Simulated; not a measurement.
**The 1T-FeClI bilayer (AA) between two gates**

How do the bands of the 1T-FeClI bilayer (AA) follow a displacement field between two gates?

Calculated with an electronic-structure code; plane-wave DFT, PBEsol-D3(BJ), built-in PAW.

## (1) Set-up

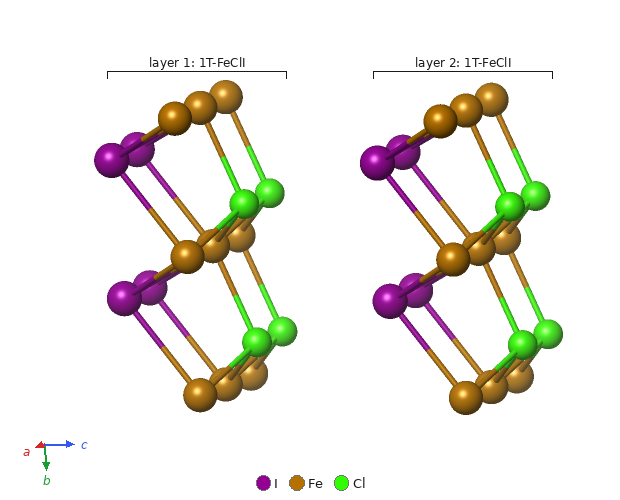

The starting structure, seen from the side, with the c axis across the page (iodine purple, iron orange, chlorine green). 2×2×1 cells are drawn. Some periodic images of atoms are drawn too.

The cell holds 6 atoms: 2 I, 2 Fe and 2 Cl. Its edges and angles: a = 3.604 Å, b = 3.604 Å, c = 47.959 Å, α = 90.0°, β = 90.0°, γ = 120.0°. Regions: layer 1: 1T-FeClI, 3 atoms (1 I, 1 Fe and 1 Cl); layer 2: 1T-FeClI, 3 atoms (1 I, 1 Fe and 1 Cl). Vacuum lies along c.

## (2) Relaxing the slab

The starting cell is a guess, so the in-plane lattice and the atoms are relaxed first, with the slab cut off from its images along the normal.

Contents of input.yaml:

```yaml
crystal:
  lattice:
    - [3.603982, 0.0, 0.0]
    - [-1.801991, 3.1211399668, 0.0]
    - [0.0, 0.0, 47.9587690793]
  atoms:
    - { symbol: I, position: [0.6666666667, 0.3333333333, 0.4118120706] }
    - { symbol: Fe, position: [0.0, 0.0, 0.4464987523], spin: 4.0 }
    - { symbol: Cl, position: [0.3333333333, 0.6666666667, 0.4666380095] }
    - { symbol: I, position: [0.6666666667, 0.3333333333, 0.5333619905] }
    - { symbol: Fe, position: [0.0, 0.0, 0.5680486722], spin: 4.0 }
    - { symbol: Cl, position: [0.3333333333, 0.6666666667, 0.5881879294] }
  periodic: [true, true, false]
magnetization:
  spin_polarized: true
kpoints:
  mp_grid: { grid: [12, 12, 1] }
hamiltonian:
  xc: pbesol
  dispersion: d3bj
scf:
  occupations: { method: fermi_dirac, width: 0.05 }
  convergence: { dr2_threshold: 1.0e-09 }
relax:
  f_tol: 0.004
  max_steps: 90
  cell: {}
output:
  write_potential: true
  write_density: true
  volumetric_format: npy
```

Command:

```
> dft run input.yaml --threads 8 --pin off --max-ram 12288MiB --backend cpu --events-out ev --progress --plain --runs-dir out
```

Numbers of over 12 decimals in the logs are rounded to 6 here.

What it wrote:

```text
Warning: relax.cell: scf.convergence.dr2_threshold = 1e-9 eV is looser than the 1.76094493864e-10 eV advised for a relaxation that steers and ends on the stress (1e-10 eV for each atom of the cell: 6, times the square of relax.cell.stress_2d_tol = 0.05 N/m over 18.5 Å (the atoms' height at the walk's start and 5 Å past either face), 2.709e-2 GPa, over a crystal's default 0.05). What an SCF threshold leaves in a stress goes as its square root, and in the free energy as the threshold itself, and one threshold admits the most on a small cell: [figures from the program's tests cut] Set scf.convergence.dr2_threshold to 1.76094493864e-10 eV or tighter. [rest of the remark cut]
Engine: dft, aarch64-unknown-linux-gnu
Pseudopotentials: kind: paw
Pseudopotential: I, paw, valence charge 17, recommended cutoff 420 eV (normal), I.paw
Pseudopotential: Fe, paw, valence charge 16, recommended cutoff 420 eV (normal), Fe.paw
Pseudopotential: Cl, paw, valence charge 7, recommended cutoff 420 eV (normal), Cl.paw
Functional definition: PBEsol
  exchange = pbesol_x
  correlation = pbesol_c
Crystal: 6 atoms, lattice volume = 539.466 Å³
Basis set: ecut = 420 eV, 10409 PW (Γ), exchange–correlation on 50×50×648 points (8 copies of the dense FFT grid, shifted against one another)
Bands: 53, of which v1, the nominal top of the filled ones, is band 40 counted from 1 (39 counted from 0)
Symmetry: 6 space group operations
Space group: P3m1 (ITA 156), of the structure as read, at distance tolerance 8.1e-5 Å
Magnetic group: BNS 156.49 (UNI 1279), of the structure as read, at distance tolerance 8.1e-5 Å
k-points: 19 of 144 (time reversal used)
Non-local potential: I, projectors of the file, l = 0: 2, l = 1: 2, l = 2: 2, l = 3: 2
Non-local potential: Fe, projectors of the file, l = 0: 3, l = 1: 2, l = 2: 3, l = 3: 1
Non-local potential: Cl, projectors of the file, l = 0: 2, l = 1: 2, l = 2: 2
PAW form: soft (Blöchl's): semilocal exchange-correlation on the pseudo side does not see the compensation charge
PAW frozen core: I, regenerated for the run's functional, and the local potential with it (the file was generated under x = pbe(κ = 0.804, μ = 0.219515), c = pbe(β = 0.066725))
PAW frozen core: Fe, regenerated for the run's functional, and the local potential with it (the file was generated under x = pbe(κ = 0.804, μ = 0.219515), c = pbe(β = 0.066725))
PAW frozen core: Cl, regenerated for the run's functional, and the local potential with it (the file was generated under x = pbe(κ = 0.804, μ = 0.219515), c = pbe(β = 0.066725))
PAW one-centre angular grid: I, 590 points (default); XC on 64 Gauss nodes
PAW one-centre angular grid: Fe, 590 points (default); XC on 64 Gauss nodes
PAW one-centre angular grid: Cl, 110 points (default); XC on 64 Gauss nodes
Initial density: superposition of atomic densities (neutral atoms: chi_scale 0, normalization atom)
Starting moments: Σ|m| = 8 μB on 2 of 6 sites
Initial wavefunctions: pseudopotential atomic-orbital guess
Functional: x = pbesol(κ = 0.804, μ = 0.123457), c = pbesol(β = 0.046)
iter 1 solved again at ethr=8.80e-4 eV; its pass at ethr=3.10e-3 eV (dr2=7.04e-1 eV) is discarded
SCF iter   1: F=—  HF=-25884.742124 eV  |F-HF|=—  |Δ(HF+E_count)|=         —  Δρ=8.06e-3 (↑6.42e-3 ↓8.06e-3)  dr2=7.15e-1  dr2_m=1.12e-1  M=7.998 μB ∫|m|=8.018 μB  β_m=0.30  ethr=8.80e-4  ⟨swp⟩=3.3  Hψ=18487  notcnv=0  defer=2
Mixer restart at iter 1: flushing history
preconditioner: auto → LDOS  [metal: Δε(μ)=0.045 eV  Ē_g=10.418 eV  σ=0.050 eV  W_gap=0.22  n_scr=30 (ndim 8)  ℏωp=10.6 eV  f_vac=0.745  D(μ)=3.36/eV (n_scr^D=16)]
spin=Collinear: LDOS preconditioning applied to the charge; magnetization (m = ρ↑ − ρ↓) channel mixes plain (no charge-response kernel on spin).
SCF iter   2: F=—  HF=-25885.368117 eV  |F-HF|=—  |Δ(HF+E_count)|=   6.26e-1  Δρ=5.63e-3 (↑5.57e-3 ↓5.63e-3)  dr2=2.55e-1  dr2_m=7.63e-2  M=7.987 μB ∫|m|=8.009 μB  β_m=0.43  ethr=8.80e-4  ⟨swp⟩=4.8  Hψ=4772  notcnv=0  defer=86
SCF iter   3: F=—  HF=-25886.060347 eV  |F-HF|=—  |Δ(HF+E_count)|=         —  Δρ=7.05e-3 (↑7.05e-3 ↓5.34e-3)  dr2=7.38e-2  dr2_m=1.64e-1  M=7.665 μB ∫|m|=7.694 μB  β_m=0.43  ethr=3.18e-4  ⟨swp⟩=4.3  Hψ=4493  notcnv=0  defer=202
SCF iter   4: F=—  HF=-25886.152338 eV  |F-HF|=—  |Δ(HF+E_count)|=         —  Δρ=5.01e-3 (↑5.01e-3 ↓3.98e-3)  dr2=1.93e-2  dr2_m=9.01e-2  M=7.627 μB ∫|m|=7.660 μB  β_m=0.43  ethr=9.22e-5  ⟨swp⟩=2.8  Hψ=3281  notcnv=0  defer=202
SCF iter   5: F=—  HF=-25886.208171 eV  |F-HF|=—  |Δ(HF+E_count)|=   5.58e-2  Δρ=3.49e-3 (↑3.49e-3 ↓2.76e-3)  dr2=9.32e-3  dr2_m=4.39e-2  M=7.602 μB ∫|m|=7.638 μB  β_m=0.71  ethr=2.41e-5  ⟨swp⟩=2.7  Hψ=3292  notcnv=0  defer=202
SCF iter   6: F=—  HF=-25886.240943 eV  |F-HF|=—  |Δ(HF+E_count)|=   3.28e-2  Δρ=4.85e-4 (↑2.07e-4 ↓4.85e-4)  dr2=8.88e-4  dr2_m=4.32e-4  M=7.526 μB ∫|m|=7.571 μB  β_m=0.72  ethr=1.16e-5  ⟨swp⟩=3.1  Hψ=4521  notcnv=0  defer=201
SCF iter   7: F=—  HF=-25886.241383 eV  |F-HF|=—  |Δ(HF+E_count)|=   4.40e-4  Δρ=1.62e-4 (↑1.61e-4 ↓1.62e-4)  dr2=2.36e-4  dr2_m=5.91e-5  M=7.526 μB ∫|m|=7.571 μB  β_m=0.80  ethr=1.11e-6  ⟨swp⟩=3.5  Hψ=4393  notcnv=0  defer=202
SCF iter   8: F=—  HF=-25886.241558 eV  |F-HF|=—  |Δ(HF+E_count)|=   1.75e-4  Δρ=8.16e-5 (↑7.15e-5 ↓8.16e-5)  dr2=6.53e-5  dr2_m=1.29e-5  M=7.529 μB ∫|m|=7.574 μB  β_m=0.77  ethr=2.95e-7  ⟨swp⟩=2.4  Hψ=3521  notcnv=0  defer=202
SCF iter   9: F=—  HF=-25886.241568 eV  |F-HF|=—  |Δ(HF+E_count)|=   9.98e-6  Δρ=3.68e-5 (↑2.42e-5 ↓3.68e-5)  dr2=1.54e-5  dr2_m=1.85e-6  M=7.530 μB ∫|m|=7.575 μB  β_m=0.74  ethr=8.16e-8  ⟨swp⟩=2.9  Hψ=4162  notcnv=0  defer=202
SCF iter  10: F=—  HF=-25886.241570 eV  |F-HF|=—  |Δ(HF+E_count)|=   2.44e-6  Δρ=1.19e-5 (↑5.54e-6 ↓1.19e-5)  dr2=9.83e-7  dr2_m=1.88e-7  M=7.530 μB ∫|m|=7.575 μB  β_m=0.77  ethr=1.93e-8  ⟨swp⟩=3.3  Hψ=4164  notcnv=0  defer=202
SCF iter  11: F=—  HF=-25900.109757 eV  |F-HF|=—  |Δ(HF+E_count)|=         —  Δρ=1.13e-1 (↑1.13e-1 ↓1.06e-1)  dr2=2.31e-1  dr2_m=5.97e1  M=0.025 μB ∫|m|=7.468 μB  β_m=1.00  ethr=1.23e-9  ⟨swp⟩=3.4  Hψ=4473  notcnv=0  defer=202
Mixer restart at iter 11: flushing history
SCF iter  12: F=—  HF=-25886.574022 eV  |F-HF|=—  |Δ(HF+E_count)|=    1.35e1  Δρ=1.47e-2 (↑6.39e-3 ↓1.47e-2)  dr2=2.39e0  dr2_m=1.04e-1  M=0.274 μB ∫|m|=7.248 μB  β_m=0.77  ethr=6.25e-5  ⟨swp⟩=5.6  Hψ=6114  notcnv=0  defer=212
SCF iter  13: F=—  HF=-25886.303953 eV  |F-HF|=—  |Δ(HF+E_count)|=   2.70e-1  Δρ=8.20e-3 (↑8.20e-3 ↓2.40e-3)  dr2=3.14e-1  dr2_m=1.09e-1  M=-0.045 μB ∫|m|=7.534 μB  β_m=0.73  ethr=6.25e-5  ⟨swp⟩=4.9  Hψ=6338  notcnv=0  defer=179
[...]
SCF iter   8: F=—  HF=-25887.142373 eV  |F-HF|=—  |Δ(HF+E_count)|=   1.32e-9  Δρ=1.48e-7 (↑1.48e-7 ↓1.42e-7)  dr2=1.04e-9  dr2_m=6.03e-11  M=-0.062 μB ∫|m|=7.971 μB  β_m=0.75  ethr=1.00e-12  ⟨swp⟩=2.6  Hψ=3085  notcnv=0  defer=60
iter 9 met the thresholds in force, and the SCF goes on: an eigenvalue changes by 0.36 meV, over its tolerance of 0.05 meV (output.eigenvalues, Limitations)
SCF iter   9: F=-25887.142373 eV  HF=-25887.142373 eV  |F-HF|=5.82e-11  |Δ(HF+E_count)|=   1.88e-9  Δρ=2.69e-8 (↑1.80e-8 ↓2.69e-8)  dr2=7.46e-12  dr2_m=1.37e-12  M=-0.062 μB ∫|m|=7.971 μB  β_m=0.74  ethr=1.00e-12  ⟨swp⟩=24.7  Hψ=15122  notcnv=0
iter 10 met the thresholds in force, and the SCF goes on: an eigenvalue changes by 0.10 meV, over its tolerance of 0.05 meV (output.eigenvalues, Limitations)
SCF iter  10: F=-25887.142373 eV  HF=-25887.142373 eV  |F-HF|=1.75e-10  |Δ(HF+E_count)|=  1.27e-10  Δρ=1.28e-8 (↑1.12e-8 ↓1.28e-8)  dr2=2.44e-12  dr2_m=4.39e-13  M=-0.062 μB ∫|m|=7.971 μB  β_m=1.00  ethr=1.00e-12  ⟨swp⟩=6.8  Hψ=9428  notcnv=0
Mixer restart at iter 10: flushing history
SCF iter  11: F=-25887.142373 eV  HF=-25887.142373 eV  |F-HF|=4.07e-10  |Δ(HF+E_count)|=  2.15e-10  Δρ=2.84e-8 (↑2.84e-8 ↓2.22e-8)  dr2=2.51e-11  dr2_m=9.63e-13  M=-0.062 μB ∫|m|=7.971 μB  ethr=1.00e-12  ⟨swp⟩=7.1  Hψ=9500  notcnv=0
the starting moments were not kept: 1 of 2 ended reversed and 1 kept their direction, counting a site from 0.1 μB. The largest reversed, site 4 (counted from 0, in the order of the report's site_moments_mub), started with +4.0 μB and closes at -3.4e0 μB in its sphere. The net magnetisation is 6.2e-2 μB in size, at most 0.1 of the 8 μB that the starting moments add up to as vectors.
WARN: dispersion: an atom stands within reach of a switch of its C6 between two reference coordination numbers of its element: through that C6 alone, e_disp changes by 0.025 eV or more while the distances to its neighbours run over a stretch of 0.05 Å that contains this geometry (sites counted from 0 in the run's list of atoms or, in a supercell that it derives, in that cell's: here a list of 6) — site 1 (Fe): coordination number 5.325 (about 5.06 to 5.59 with every neighbour 0.05 Å farther or nearer), switch near 5.393 between the references 1.648 (weight 0.98) and 9.138 (weight 0.02), e_disp changing by some 0.12 eV; [rest of the remark cut]
SCF 19 converged in 11 iterations: F = -25887.142373 eV  dr2 = 2.51e-11
relax step  19: F+E_penalty+E_count = -25887.14237300 eV  Δ(F+E_penalty+E_count) = -1.095e-3 eV  max|allowed force component| = 1.736e-3 eV/Å  Δτ_max = 0.0000 Å  P = -0.004 N/m  Ω = 563.772 Å³  fix = [c, alpha, beta]  reactions: c -0.000 N/m  stress off target by 3.53e-3 N/m on what of the cell is left free  SCF on the basis re-selected at this cell (its energy is not comparable with the rows above)  (11 SCF iters)
basis re-selected at this cell: Δ(F+E_penalty+E_count) = -1.095e-3 eV, ΔP = +0.001 N/m vs the last step (what re-selecting the basis moved, of the pressure what is left beyond the Pulay correction that the steps carried, after the strain that the cell walked since its last selection, with what the two solves' SCF thresholds leave and, on support functions, any second-order correction that the steps lacked; it is no m [...]
WARN: The output density's exchange-correlation potential varies sharply where the density is thin. Do not read a vacuum level from v_tot or v_xc, or from such a field of the output density. On a cell that repeats whose density bears no net charge and no dipole along the vacuum's axis use v_es (v_loc + v_h of the components); under efield.dipole_correction with no amplitude use v_es + v_field, which holds any externa [...]
dispersion: the relaxed geometry stands within reach of a switch of an atom's C6, across which e_disp changes (each atom's share, over what another start of this relaxation can change, by strains that relax.cell.fix and crystal.periodic leave, which move a neighbour at the mean distance by 0.05 Å at the most, and each atom moved with its periodic images by 0.025 Å at the most, and none along a coordinate that relax.c [...]
SCF converged after 11 iterations
an eigenvalue changed by more than its tolerance at an iteration that met the thresholds in force, so the SCF went on 2 times, its first undamped step at iteration 10: the last check found none over its tolerance
Magnetization: -0.0623 μB (39.9689 up, 40.0311 down)
Absolute magnetization: 7.9723 μB (∫|ρ↑−ρ↓|, with the PAW one-centre terms)
Spin contamination: 3.9072 ħ² per cell (⟨S²⟩ above its minimum at these occupations)
Per-site moments (μB) at R_I (Å): [(0.190226, 1.126375), (3.344800, 1.027030), (0.129259, 1.027030), (-0.197403, 1.126119), (-3.378773, 1.025857), (-0.143107, 1.025857)]
Free energy (F): -25887.142373 eV
Harris-Foulkes:  -25887.142373 eV  (|F-HF|=4.07e-10)
Internal energy: -25887.105673 eV  (E = F + TS)
E sigma→0 (E₀):  -25887.124023 eV
Entropy (-TS):   -0.036700 eV (-6.117 meV/atom)
Fermi energy:    -5.010583 eV
--- Per-component energies (eV) ---
  E_band       = -2534.807693
  E_kinetic    = 1385.163201
  E_local      = -417748.429942  (includes V_loc(G=0)·N_el)
  E_nonlocal   = 343.366894
  E_hartree    = 207857.831615
  E_xc         = -692.828061
  E_vxc        = -792.281277  (∫ρ·V_xc dr)
  E_paw        = -13436.827010  (= ΣΔE_a)
  E_vpaw       = -1438.291976  (= ΣTr[D̂ρ^β])
  E_aug_tail   = 0.001820  (compensation charges beyond the density's cutoff)
  E_ewald      = 196404.712852
  E_disp       = -1.436593  (pairwise vdW)
  E_core_change = 1.339552  (= ΣΔE_core)
  E_smearing   = -0.036700  (= −TS)
  E_closure    = 0.000000  (closes the sum)
  Σ components = -25887.142373   (vs F -25887.142373, Δ=0.00e0)
--- Forces (eV/Å), atoms counted from 1 ---
  atom   1  I      0.00000000     0.00000000     0.00112603
  atom   2  Fe    -0.00000000    -0.00000000    -0.00019978
  atom   3  Cl    -0.00000000    -0.00000000    -0.00082701
  atom   4  I      0.00000000     0.00000000    -0.00062065
  atom   5  Fe    -0.00000000    -0.00000000     0.00173575
  atom   6  Cl    -0.00000000    -0.00000000    -0.00121419
  max |Σ_I F_I| component: 1.55e-7 eV/Å
--- 2D stress c σ (N/m, compression-positive) ---
       -0.003526       0.000000       0.000000
        0.000000      -0.003526       0.000000
        0.000000       0.000000      -0.000000
  P = ½ c Tr σ = -0.0035 N/m
--- Band table (eV; the first three rows and the last of 38) ---
  k-point 0 ↑: bands = [... 36 lower, -6.0491, -5.2797, -5.2797, -5.1095, -5.1095, -4.8142, -3.3564, -3.3564, ... 9 higher]
  k-point 1 ↑: bands = [... 36 lower, -6.2091, -5.5124, -5.2331, -5.1907, -5.1546, -4.7222, -3.5700, -3.4065, ... 9 higher]
  k-point 2 ↑: bands = [... 36 lower, -6.5141, -6.2316, -5.3698, -5.2481, -4.9609, -4.5972, -3.8460, -3.5067, ... 9 higher]
  k-point 18 ↓: bands = [... 36 lower, -7.5293, -6.6895, -5.9294, -4.9007, -4.7955, -4.7451, -4.0380, -3.4957, ... 9 higher]
  the weakly bound empty levels are not read free of the cell's end (no_gap_told)
--- Relaxed structure (18 steps of the walk, 15 accepted, 1 SCFs on fresh bases) ---
  F+E_penalty+E_count = -25887.14237300 eV   max|allowed force component| = 1.736e-3 eV/Å   (the final SCF, on the basis selected at the relaxed cell)
  cell:  # Å, volume = 563.7717 Å³
    - [3.684277, 0, 0]
    - [-1.842139, 3.190678, 0]
    - [0, 0, 47.9587690793]
  atoms:
    - { symbol: I, position: [0.666667, 0.333333, 0.407143] }
    - { symbol: Fe, position: [-1.0392283498746756e-18, -2.0784566997493543e-18, 0.442844] }
    - { symbol: Cl, position: [0.333333, 0.666667, 0.469824] }
    - { symbol: I, position: [0.666667, 0.333333, 0.532170] }
    - { symbol: Fe, position: [0, -1.1274125005919892e-19, 0.567850] }
    - { symbol: Cl, position: [0.333333, 0.666667, 0.594717] }
```

Wall time 6.3 min (8 threads of Arm Neoverse V2, shared host); peak memory 2.2 GiB; 49 min of CPU time.

Relaxation path:

| step | energy less that of the first step (eV) | largest force component (eV/Å) | volume (Å³) |
| --- | --- | --- | --- |
| 1 | 0.0000 | 1.7603 | 539.47 |
| 2 | -0.4493 | 1.0755 | 542.61 |
| 3 | -0.6460 | 0.1607 | 543.64 |
| 4 | -0.7120 | 2.5678 | 554.37 |
| 5 | -0.6038 | 1.4085 | 570.32 |
| 6 | -0.7655 | 0.9133 | 572.81 |
| 7 | -0.8203 | 0.6905 | 573.01 |
| 8 | -0.8675 | 1.5345 | 567.45 |
| 9 | -0.8485 | 0.5199 | 569.59 |
| 10 | -0.8674 | 0.3711 | 571.33 |
| 11 | -0.8738 | 0.3452 | 566.97 |
| 12 | -0.8848 | 0.0954 | 560.65 |
| 13 | -0.8830 | 0.4691 | 562.92 |
| 14 | -0.8858 | 0.0949 | 563.14 |
| 15 | -0.8861 | 0.0372 | 563.69 |
| 16 | -0.8862 | 0.0128 | 563.69 |
| 17 | -0.8862 | 0.0061 | 563.76 |
| 18 | -0.8862 | 0.0017 | 563.77 |
| 19* | -0.8873 | 0.0017 | 563.77 |

Relaxation steps marked * repeat the geometry before them on a plane-wave basis chosen anew for their cell, so energy and pressure can jump there. Relaxation steps 5, 9, 13 were tried and not accepted.

Forces are held to the 6 operations that the run works with; a distortion that breaks them can't arise in this run.

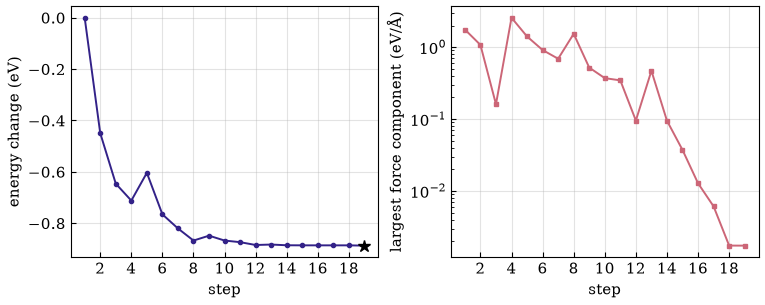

Energy and largest force along the relaxation. Stars mark steps on a basis chosen anew.

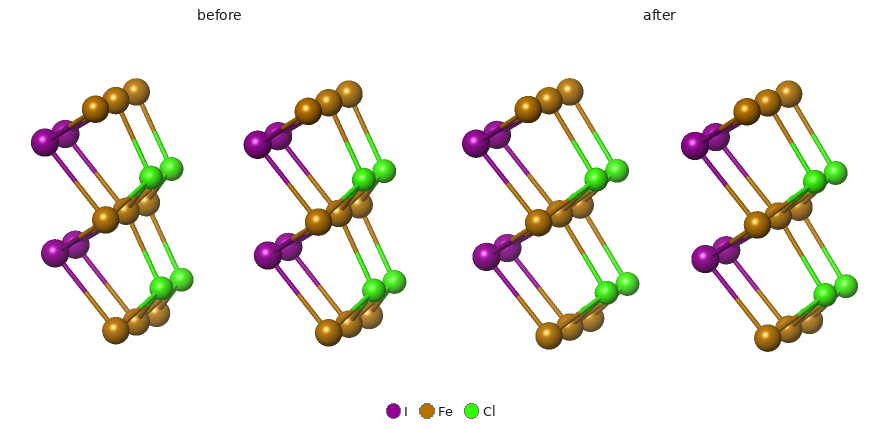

Before and after, at one scale.

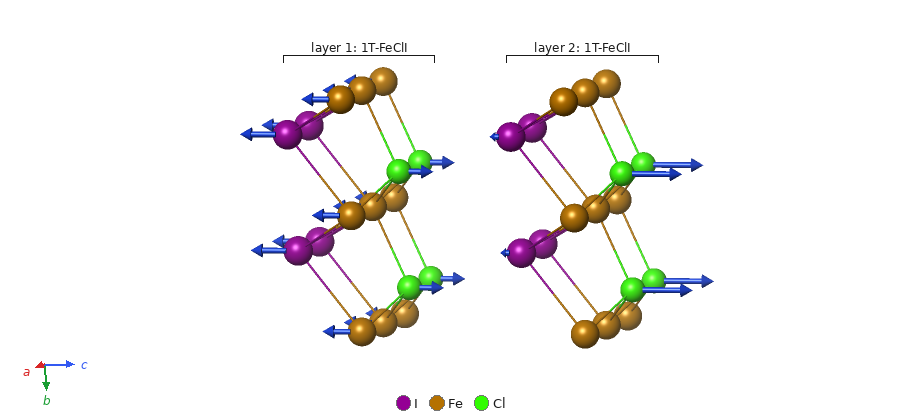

Displacements in the relaxation, exaggerated, measured against the changing cell; the longest in the cell stands for 0.31 Å. 2×2×1 cells are drawn. Some periodic images of atoms are drawn too.

| cell as run | before | after | change |
| --- | --- | --- | --- |
| a (Å) | 3.604 | 3.684 | +2.2 % |
| b (Å) | 3.604 | 3.684 | +2.2 % |

The atoms that moved most (Å, along periodic axes as changes of fractional coordinates times the final cell, across vacuum about the mean position):

| atom | dx | dy | dz | length |
| --- | --- | --- | --- | --- |
| Cl6 | 0.000 | 0.000 | 0.313 | 0.313 |
| I1 | 0.000 | 0.000 | -0.224 | 0.224 |
| Fe2 | 0.000 | 0.000 | -0.175 | 0.175 |
| Cl3 | 0.000 | 0.000 | 0.153 | 0.153 |
| I4 | 0.000 | 0.000 | -0.057 | 0.057 |
| Fe5 | 0.000 | 0.000 | -0.010 | 0.010 |

The relaxed structure:

```xyz
6
Lattice="3.6843 0.0000 0.0000 -1.8421 3.1907 0.0000 0.0000 0.0000 47.9588" Properties=species:S:1:pos:R:3
I     1.8421    1.0636   19.5261
Fe    0.0000    0.0000   21.2382
Cl    0.0000    2.1271   22.5322
I     1.8421    1.0636   25.5222
Fe    0.0000    0.0000   27.2334
Cl    0.0000    2.1271   28.5219
```

This step gave:

| Item | Value |
| --- | --- |
| energy at zero smearing | -25887.1240 eV |
| total moment | -0.06228 μB |
| site moments | 0.1902, 3.345, 0.1293, -0.1974, -3.379, -0.1431 μB |

Site moment by atom:

| atom | site moment (μB) |
| --- | --- |
| I1 | 0.19 |
| Fe2 | 3.34 |
| Cl3 | 0.13 |
| I4 | -0.20 |
| Fe5 | -3.38 |
| Cl6 | -0.14 |

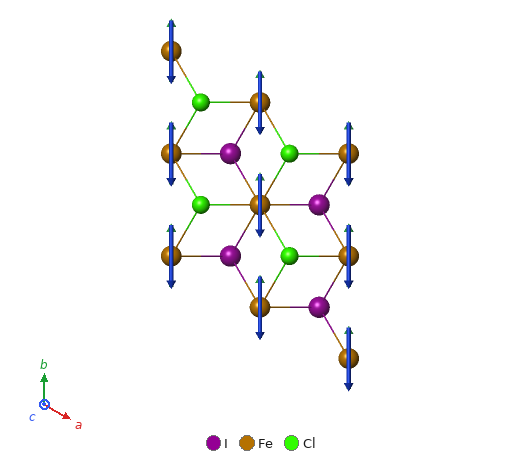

Site moment as arrows, the longest 3.38 μB. Up and down stand for the sign. Arrows give size and sign along the axis of quantisation, drawn up and down the page. The two directions have two colours. 2×2×1 cells are drawn. Some periodic images of atoms are drawn too.

The lattice constant a goes from 3.604 to 3.684 Å.

[end of part 1 of 3]

[Logs are printed without paths, hosts, clocks, repeated set-up lines and the standing remarks that a program may print on its own settings, such as how far it seeks lower states.]

[Hosts, paths, dates, database ids (printed as entryN), source tags and the programs' standing remarks are cut or masked in the printed files.]

[Maps of the electrostatic potential energy from the program leave out the sawtooth potential of an applied field or a dipole correction, so their vacuum need not be flat; planar profiles and work functions include it.]
